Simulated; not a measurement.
```sh
dft run in.yaml --threads 4 --pin off --events-out ev --progress --plain --max-ram 41984MiB --backend cuda --devices 0, --max-vram 37GiB
```

```yaml
crystal:
  periodic: [false, false, false]
  atoms:
    - {symbol: Si, position_ang: [-2.045665, 0.117668, 0.169142]}
    - {symbol: F, position_ang: [-3.306294, 1.053091, -0.019586]}
    - {symbol: F, position_ang: [-2.214290, -0.655715, 1.537956]}
    - {symbol: F, position_ang: [-2.053154, -0.950021, -0.997077]}
basis:
  gaussian: {orbitals: "def2-QZVPP.json"}
magnetization: {spin_polarized: true, initial_magnetization: 1}
correlation: {method: ccsd_t}
scf: {omitted_lower_state_checks: [cluster_reference]}
```

Work out the structure from the coordinates.

The molecule is SiF₃. This geometry has C3v symmetry. It is an open-shell species. Coordination: 1 Si trigonal pyramidal.

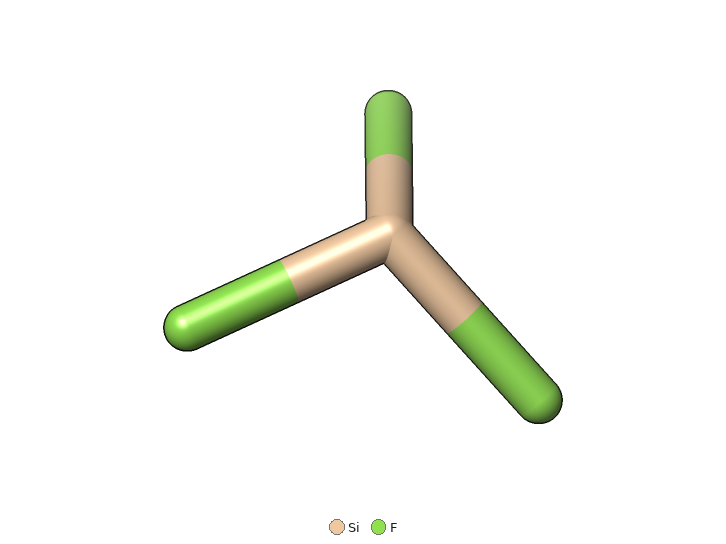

The CCSD(T)/def2-QZVPP run behind this (4 atoms in its input) needed 6.5 s of wall time on one NVIDIA H100 GPU, with 4 threads of AMD EPYC 7R13. The host and GPU were shared with other jobs. The program was a development build.
